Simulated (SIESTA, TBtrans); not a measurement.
# 1,7-heptanediamine between adatoms on two Ag(111) faces, 3 x 3 cell: electron transport, part 2 of 2

Aim: how much does the transmission of 1,7-heptanediamine between adatoms on two Ag(111) faces, 3 x 3 cell hang on the level of theory, and what does each level cost? The current runs along the third cell vector; the first and last atoms are layers of the leads.

SIESTA 5.4.2 and TBtrans 5.4.2; PBE, numerical atomic orbitals (DZP), PseudoDojo norm-conserving files converted to PSML; other levels are named step by step (the session's first sound run).

So far. Step 2 (The electrode): SIESTA lists orbital radii in bohr. The longest on the lead's atoms, 6.90 bohr, is 3.65 Å, so two such orbitals overlap up to 7.30 Å; the nearest atoms of layers two apart are 9.73 Å apart. The projectors of the pseudopotentials let the Hamiltonian reach a little farther than the overlap. Step 3 (Self-consistent junction, 0 V, case PBE, DZP): This run is periodic; the leads' self-energies come in only at the next step.

## 4. Transmission at zero bias, case PBE, DZP

This step: PBE, numerical atomic orbitals (DZP), PseudoDojo norm-conserving files converted to PSML; Hamiltonian of the periodic cell between leads' self-energies (TBtrans 5.4.2).

With the Hamiltonian fixed, the transmission follows on an energy grid along the real axis; no further self-consistency is needed.

File TBT.fdf:

```
TS.Voltage 0 eV
TBT.HS DEV.TSHS
%block TBT.k
  4 0 0 0.0
  0 4 0 0.0
  0 0 1 0.0
%endblock TBT.k
%block TBT.Contour.line
  from -1.02 eV to 1.02 eV
  delta 0.04 eV
  method mid-rule
%endblock TBT.Contour.line
TBT.T.Bulk true
TBT.DOS.Gf true
TBT.T.Eig 3
TBT.Elecs.Eta 0.0001 eV
%include DEV.fdf
```

Command:

```sh
$ OMP_NUM_THREADS=1 mpirun -n 4 tbtrans TBT.fdf > dzp.tbt0.out
```

What it wrote:

```text
[set-up: chosen lines alone; mixer, timer, moment and ruler lines and repeats of a warning are left out throughout]
                           *  WELCOME TO TBtrans  *
reinit: Reading from file TBT.fdf
reinit: System Label: DEV
tbt: Number of transport k-points = 10
tbt: Electronic temperature (reference)             =  300.0000 K
tbt: No applied bias
tbt:           >> Electrodes <<
tbt: >> Left
tbt:   Chemical shift                               =    0.000000 eV
tbt:   Electronic temperature                       =  300.000000 K
tbt:   Electrode self-energy imaginary Eta          =  0.1000E-03 eV
tbt: >> Right
tbt:   Chemical shift                               =    0.000000 eV
tbt:   Electronic temperature                       =  300.000000 K
tbt:   Electrode self-energy imaginary Eta          =  0.1000E-03 eV
ts:              >> TBtrans contour <<
 Left principal cell is perfect!
 Right principal cell is perfect!
Region (47): [A]-device
  [ 28 -- 74 ]
  [ 1 -- 27 ]
  [ 28 -- 37 ]
  [ 75 -- 101 ]
  [ 56 -- 74 ]
Region (3): [TRI] device region
tbt: [memory] sum of electrode and sparse: 60.626 MB
tbt: Estimated file size of DEV.TBT.nc: 3.165 MB
[...]
Currents (ensure entire Fermi function window):
Left -> Right, V [V] / I [A]:  0.00000     V /  0.00000     A
Left -> Right, V [V] / P [W]:  0.00000     V /  0.00000     W
```

The job ended after 30 min (4 MPI ranks of Arm Neoverse V1, shared host; peak memory 0.69 GiB).

This step gave:

```yaml
transmission_at_the_fermi_level: 1.40e-5
open_channels_of_the_lead: 7.685
conductance: 1.41e-5 G₀
thermopower: -6.806 μV/K
```

One spin. Table of transmission by energy, zero at the Fermi level:

```
energy (eV)  transmission
     -1.000        7.6e-6
     -0.800        8.3e-6
     -0.600        9.2e-6
     -0.400        1.1e-5
     -0.240        1.7e-5
     -0.200        1.4e-5
      0.000        1.4e-5
      0.200        1.9e-5
      0.280        2.3e-5
      0.400        1.3e-5
      0.600        1.4e-5
      0.800        1.8e-5
      1.000        2.4e-5
```

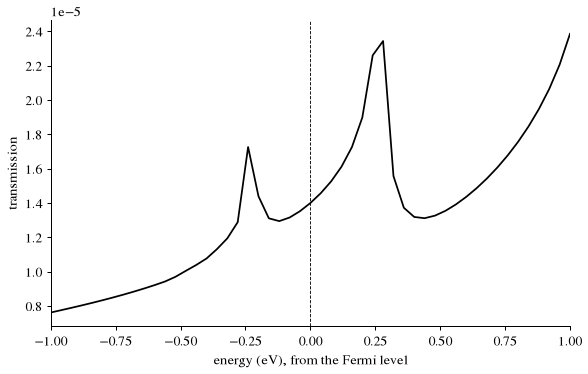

Transmission against energy.

At the mean Fermi level; k in fractions of b1, b2. Transmission by k:

| k1 | k2 | weight | t |
| --- | --- | --- | --- |
| -0.25 | -5.91e-18 | 0.125 | 1.79e-5 |
| 0 | 0 | 0.0625 | 7.53e-6 |
| 0.5 | 1.18e-17 | 0.0625 | 1.01e-5 |
| -0.25 | 0.25 | 0.125 | 1.13e-5 |
| 0 | 0.25 | 0.125 | 1.87e-5 |
| 0.25 | 0.25 | 0.125 | 1.86e-5 |
| 0.5 | 0.25 | 0.125 | 1.13e-5 |
| -0.25 | 0.5 | 0.125 | 1.31e-5 |
| 0 | 0.5 | 0.0625 | 1.23e-5 |
| 0.5 | 0.5 | 0.0625 | 1.22e-5 |

One spin. Open channels of the lead against energy, zero at the Fermi level:

```
energy (eV)  open channels of the lead
     -1.000                       5.69
     -0.880                       5.69
     -0.760                       5.69
     -0.640                       5.69
     -0.520                       6.06
     -0.400                       6.81
     -0.280                       7.56
     -0.160                       7.68
     -0.040                       7.69
      0.000                       7.69
      0.040                       7.69
      0.160                       7.69
      0.280                       7.31
      0.400                       7.31
      0.520                       7.31
      0.640                       7.31
      0.760                       7.31
      0.880                       7.31
      1.000                       7.31
```

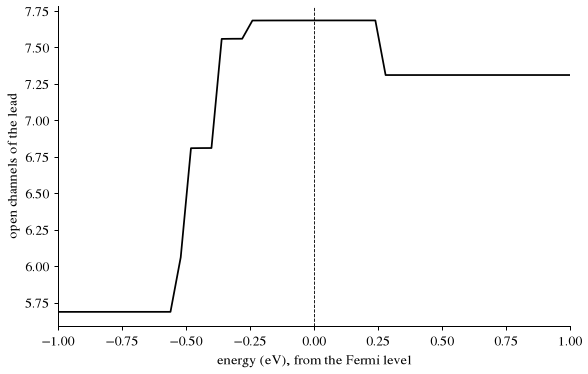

Open channels of the lead against energy.

Table of eigenchannel transmission by energy, zero at the Fermi level:

```csv
energy (eV),channel 1,channel 2,channel 3
-1.000,7.6e-6,9.5e-9,1.1e-9
-0.800,8.3e-6,1.0e-8,1.3e-9
-0.600,9.2e-6,1.2e-8,1.5e-9
-0.400,1.1e-5,1.5e-8,2.1e-9
-0.200,1.4e-5,1.9e-8,3.7e-9
0.000,1.4e-5,2.2e-8,5.2e-9
0.200,1.9e-5,2.6e-8,8.6e-9
0.400,1.3e-5,2.6e-8,7.2e-9
0.600,1.4e-5,2.6e-8,1.1e-8
0.800,1.8e-5,3.2e-8,1.9e-8
1.000,2.4e-5,5.3e-8,2.3e-8
```

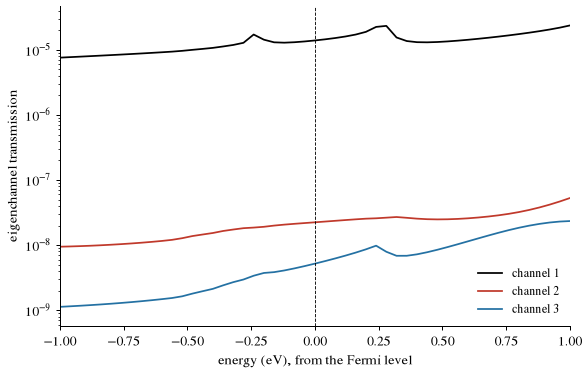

Eigenchannel transmission, plotted against energy.

The conductance is 1.4e-5 G0. At the Fermi level one eigenchannel carries it, with T = 1.4e-5 (means over the transverse mesh). The thermopower is negative, since T(E) rises through the Fermi level. By hand: With G0 = 2e²/h = 77.48 µS, G = 1.4e-5 × 77.48 µS = 0.00109 µS, a resistance of 917 MΩ a cell. Mott's formula S = −(π²k²T/3e) d ln T/dE has the factor 7.33 µV/K × eV at 300 K; T(−0.05 eV) = 1.34e-5 and T(+0.05 eV) = 1.47e-5 give a slope of 0.933 per eV and S ≈ -6.84 µV/K, against -6.81 from the full integral.

## 5. The junction at zero bias, case basis SZP

This step: PBE, numerical atomic orbitals (SZP), PseudoDojo norm-conserving files converted to PSML; periodic run of the junction (SIESTA 5.4.2).

Changed here: basis SZP. A smaller basis is cheaper as a rule and a larger one more complete; the conductance shows what that is worth. The electrode was run again at this level first.

File DEV.fdf:

```
SystemLabel DEV
NumberOfAtoms 101
NumberOfSpecies 4
%block ChemicalSpeciesLabel
  1 47 Ag
  2 1 H
  3 7 N
  4 6 C
%endblock ChemicalSpeciesLabel
LatticeConstant 1.0 Ang
%block LatticeVectors
  8.803479 0.000000 0.000000
  4.401740 7.624037 0.000000
  0.000000 0.000000 33.348752
%endblock LatticeVectors
AtomicCoordinatesFormat Ang
%block AtomicCoordinatesAndAtomicSpecies
  0.000000 0.000000 1.198002 1
  1.467247 2.541346 1.198002 1
  2.934493 5.082691 1.198002 1
  2.934493 0.000000 1.198002 1
  4.401740 2.541346 1.198002 1
  5.868986 5.082691 1.198002 1
  5.868986 0.000000 1.198002 1
  7.336233 2.541346 1.198002 1
  8.803479 5.082691 1.198002 1
  1.467247 0.847115 3.594005 1
  2.934493 3.388461 3.594005 1
  4.401740 5.929806 3.594005 1
  4.401740 0.847115 3.594005 1
  5.868986 3.388461 3.594005 1
  7.336233 5.929806 3.594005 1
  7.336233 0.847115 3.594005 1
  8.803479 3.388461 3.594005 1
  10.270726 5.929806 3.594005 1
  2.934493 1.694230 5.990009 1
  4.401740 4.235576 5.990009 1
  5.868986 6.776922 5.990009 1
  5.868986 1.694230 5.990009 1
  7.336233 4.235576 5.990009 1
  8.803479 6.776922 5.990009 1
  8.803479 1.694230 5.990009 1
  10.270726 4.235576 5.990009 1
  11.737973 6.776922 5.990009 1
  4.401740 2.541346 8.146412 1
  6.364449 1.608120 8.470857 2
  5.502290 0.490288 9.287822 2
[... 65 atom lines left out ...]
  5.868986 1.694230 32.150751 1
  7.336233 4.235576 32.150751 1
  8.803479 6.776922 32.150751 1
  8.803479 1.694230 32.150751 1
  10.270726 4.235576 32.150751 1
  11.737973 6.776922 32.150751 1
%endblock AtomicCoordinatesAndAtomicSpecies
XC.Functional GGA
XC.Authors PBE
PAO.BasisSize SZP
PAO.EnergyShift 0.01 Ry
PAO.SplitNorm 0.15
Mesh.Cutoff 300 Ry
ElectronicTemperature 300 K
Spin non-polarized
MaxSCFIterations 200
SCF.MustConverge true
SCF.DM.Tolerance 0.0001
SCF.H.Tolerance 0.001 eV
SCF.Mixer.Method Pulay
SCF.Mixer.Weight 0.05
SCF.Mixer.History 10
WriteMullikenPop 1
%block kgrid.MonkhorstPack
  4 0 0 0.0
  0 4 0 0.0
  0 0 2 0.0
%endblock kgrid.MonkhorstPack
%block TS.Elecs
  Left
  Right
%endblock TS.Elecs
%block TS.Elec.Left
  HS ELEC.TSHS
  chemical-potential Left
  semi-inf-direction -A3
  electrode-position 1
  bulk false
  Eta 0.0001 eV
  Out-of-core true
  tbt.Out-of-core false
%endblock TS.Elec.Left
%block TS.Elec.Right
  HS ELEC.TSHS
  chemical-potential Right
  semi-inf-direction +A3
  electrode-position end -1
  bulk false
  Eta 0.0001 eV
  Out-of-core true
  tbt.Out-of-core false
%endblock TS.Elec.Right
%block TS.ChemPots
  Left
  Right
%endblock TS.ChemPots
%block TS.ChemPot.Left
  mu V/2
  contour.eq
    begin
      C-Left
      T-Left
    end
%endblock TS.ChemPot.Left
%block TS.Contour.C-Left
  part circle
  from -110.0 eV + V/2 to -10 kT + V/2
  points 40
  method g-legendre
%endblock TS.Contour.C-Left
%block TS.Contour.T-Left
  part tail
  from prev to inf
  points 10
  method g-fermi
%endblock TS.Contour.T-Left
%block TS.ChemPot.Right
  mu -V/2
  contour.eq
    begin
      C-Right
      T-Right
    end
%endblock TS.ChemPot.Right
%block TS.Contour.C-Right
  part circle
  from -110.0 eV - V/2 to -10 kT - V/2
  points 40
  method g-legendre
%endblock TS.Contour.C-Right
%block TS.Contour.T-Right
  part tail
  from prev to inf
  points 10
  method g-fermi
%endblock TS.Contour.T-Right
TS.Elecs.Neglect.Principal true
TS.Contours.Eq.Pole 2.5 eV
%block TS.Contours.nEq
  neq
%endblock TS.Contours.nEq
%block TS.Contour.nEq.neq
  part line
  from -|V|/2 - 5 kT to |V|/2 + 5 kT
  delta 0.02 eV
  method mid-rule
%endblock TS.Contour.nEq.neq
SaveElectrostaticPotential true
DM.UseSaveDM true
SolutionMethod diagon
TS.HS.Save true
```

Command:

```sh
$ OMP_NUM_THREADS=1 mpirun -n 4 siesta DEV.fdf > szp.scf0.out
```

What it wrote:

```text
[...]
initatomlists: Number of atoms, orbitals, and projectors:    101  1115  1494
siesta: k-grid: Number of k-points = 23
Attempting to read DM from file... Failed...
InitMesh: MESH = 80 x 80 x 360 = 2304000
[...]
iscf     Eharris(eV)        E_KS(eV)     FreeEng(eV)     dDmax    Ef(eV) dHmax(eV)
[...]
scf:   19  -314022.186236  -314022.186226  -314022.266948  0.000050 -2.448413  0.002048
   scf:   20  -314022.186249  -314022.186238  -314022.266950  0.000039 -2.448417  0.001634
   scf:   21  -314022.186254  -314022.186246  -314022.266952  0.000037 -2.448520  0.001449
   scf:   22  -314022.186302  -314022.186274  -314022.266954  0.000078 -2.448598  0.000828
[...]
SCF Convergence by DM+H criterion
max |DM_out - DM_in|         :     0.0000784413
max |H_out - H_in|      (eV) :     0.0008284183
SCF cycle converged after 22 iterations
siesta:         Total = -314022.186274
siesta:         Fermi =      -2.448598
dhscf: Vacuum level (max, mean) =    0.636909    0.055327 eV
Job completed
```

The job ended after 17 min (4 MPI ranks; peak memory 1.6 GiB).

This step gave:

* free energy: -314022.2670 eV
* Fermi energy: -2.449 eV
* orbitals: 1115

The largest force on an atom between the electrode layers is 2.8 eV/Å, so this geometry lies well off its minimum at this level.

## 6. T(E) at 0 V, case basis SZP

This step: PBE, numerical atomic orbitals (SZP), PseudoDojo norm-conserving files converted to PSML; Hamiltonian of the periodic cell between leads' self-energies (TBtrans 5.4.2).

TBT.fdf is that of step 4.

Command:

```sh
$ OMP_NUM_THREADS=1 mpirun -n 4 tbtrans TBT.fdf > szp.tbt0.out
```

What it wrote:

```text
[set-up: chosen lines alone; mixer, timer, moment and ruler lines and repeats of a warning are left out throughout]
                           *  WELCOME TO TBtrans  *
reinit: Reading from file TBT.fdf
reinit: System Label: DEV
tbt: Number of transport k-points = 10
tbt: Electronic temperature (reference)             =  300.0000 K
tbt: No applied bias
tbt:           >> Electrodes <<
tbt: >> Left
tbt:   Chemical shift                               =    0.000000 eV
tbt:   Electronic temperature                       =  300.000000 K
[...]
tbt:   Electronic temperature                       =  300.000000 K
tbt:   Electrode self-energy imaginary Eta          =  0.1000E-03 eV
ts:              >> TBtrans contour <<
 Left principal cell is perfect!
 Right principal cell is perfect!
Region (47): [A]-device
  [ 28 -- 74 ]
  [ 1 -- 27 ]
  [ 28 -- 37 ]
  [ 75 -- 101 ]
  [ 56 -- 74 ]
Region (3): [TRI] device region
tbt: [memory] sum of electrode and sparse: 33.168 MB
tbt: Estimated file size of DEV.TBT.nc: 2.193 MB
[...]
Currents (ensure entire Fermi function window):
Left -> Right, V [V] / I [A]:  0.00000     V /  0.00000     A
Left -> Right, V [V] / P [W]:  0.00000     V /  0.00000     W
```

The job ended after 10 min (4 MPI ranks; peak memory 0.43 GiB).

This step gave:

| Quantity | Value |
| --- | --- |
| transmission at the Fermi level | 1.15e-5 |
| conductance | 1.16e-5 G₀ |

One spin. Transmission against energy, zero at the Fermi level:

```
energy (eV)  transmission
     -1.000        4.9e-6
     -0.840        5.5e-6
     -0.680        6.1e-6
     -0.520        7.0e-6
     -0.400        8.0e-6
     -0.240        1.0e-5
     -0.160        1.3e-5
     -0.080        1.1e-5
      0.000        1.1e-5
      0.080        1.3e-5
      0.240        1.7e-5
      0.320        2.2e-5
      0.400        1.3e-5
      0.520        1.3e-5
      0.680        1.5e-5
      0.840        1.9e-5
      1.000        2.5e-5
```

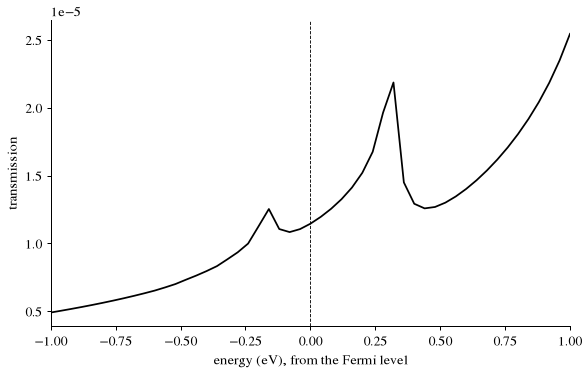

Transmission, plotted against energy.

The conductance is 1.2e-5 G0, 18 % under that of the case PBE, DZP. At the Fermi level one eigenchannel carries it, with T = 1.1e-5 (means over the transverse mesh).

## 7. Levels compared

This step: transmission of one junction over levels of basis, functional and code, with cost (SIESTA post-processed).

The levels are set side by side. They share one geometry, unless a row names other leads, so they differ by the settings that each row names.

Times from shared hosts. Ladder, by row:

```csv
level,program,"T at E_F, sum over listed spins",conductance (G0),r.m.s. of T(E) from the first row,"core-minutes, all zero-bias steps"
"PBE, DZP",TBtrans,1.40e-5,1.41e-5,0,312.4
basis SZP,TBtrans,1.15e-5,1.16e-5,2.72e-6,115.1
```

1e-10 stands for smaller values and for energies where a level's lead has no channel. Table of transmission by energy, zero at the Fermi level:

| energy (eV) | PBE, DZP | basis SZP |
| --- | --- | --- |
| -1.000 | 7.6e-6 | 4.9e-6 |
| -0.880 | 8.0e-6 | 5.3e-6 |
| -0.760 | 8.5e-6 | 5.8e-6 |
| -0.640 | 9.0e-6 | 6.3e-6 |
| -0.520 | 9.7e-6 | 7.0e-6 |
| -0.400 | 1.1e-5 | 8.0e-6 |
| -0.280 | 1.3e-5 | 9.3e-6 |
| -0.240 | 1.7e-5 | 1.0e-5 |
| -0.160 | 1.3e-5 | 1.3e-5 |
| -0.040 | 1.4e-5 | 1.1e-5 |
| 0.000 | 1.4e-5 | 1.1e-5 |
| 0.040 | 1.5e-5 | 1.2e-5 |
| 0.160 | 1.7e-5 | 1.4e-5 |
| 0.280 | 2.3e-5 | 2.0e-5 |
| 0.400 | 1.3e-5 | 1.3e-5 |
| 0.520 | 1.4e-5 | 1.3e-5 |
| 0.640 | 1.5e-5 | 1.5e-5 |
| 0.760 | 1.7e-5 | 1.7e-5 |
| 0.880 | 1.9e-5 | 2.0e-5 |
| 1.000 | 2.4e-5 | 2.5e-5 |

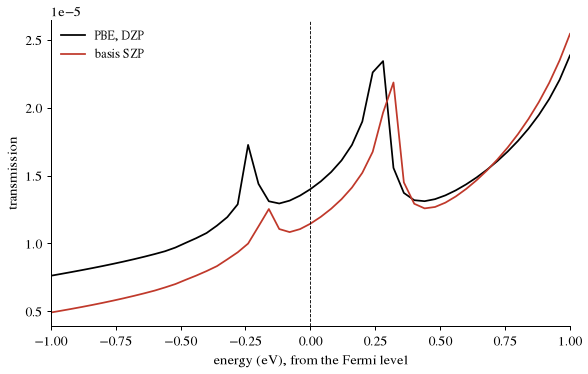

Transmission, plotted against energy.

## 8. What came out

- conductance, PBE, DZP: 1.4e-5 G₀
- conductance, basis SZP: 1.2e-5 G₀

In words: The conductance is 1.4e-5 G0 by PBE, DZP and spans 1.2e-5 (basis SZP) to 1.4e-5 G0 (PBE, DZP) over the 2 levels of the ladder counted here; side tests aren't counted. So the choice matters moderately. Among rungs that give a conductance the cost spans 115 to 312 core-minutes on shared hosts, where costs within about 30 % count as alike and the number of cycles enters too; no other level comes within 10 % of the conductance by PBE, DZP. The geometry stands as built, unrelaxed; at zero bias the first case bears forces up to 2.0 eV/Å on atoms away from the electrode layers. Semilocal functionals misplace molecular levels, as a rule towards the Fermi level. The lower face lies in the electrode layer itself, so the junction's own Hamiltonian is kept there and the leads enter by their self-energies alone. The transverse mesh and the energy step were not refined, so the conductance is not shown to be converged. Of the session's 7 records, 1 is not shown: repeated electrode runs and relaxations, cycles of the same form as earlier ones, some side tests of settings, or summaries that rest on unsound runs.

[Logs are printed without paths, hosts, clocks, repeated set-up lines and the standing remarks that a program may print on its own settings, such as how far it seeks lower states.]

[Hosts, paths, dates, database ids (printed as entryN), source tags and the programs' standing remarks are cut or masked in the printed files.]

[The hand estimate by Mott's formula is printed only where it lies within 25 % of the full integral.]
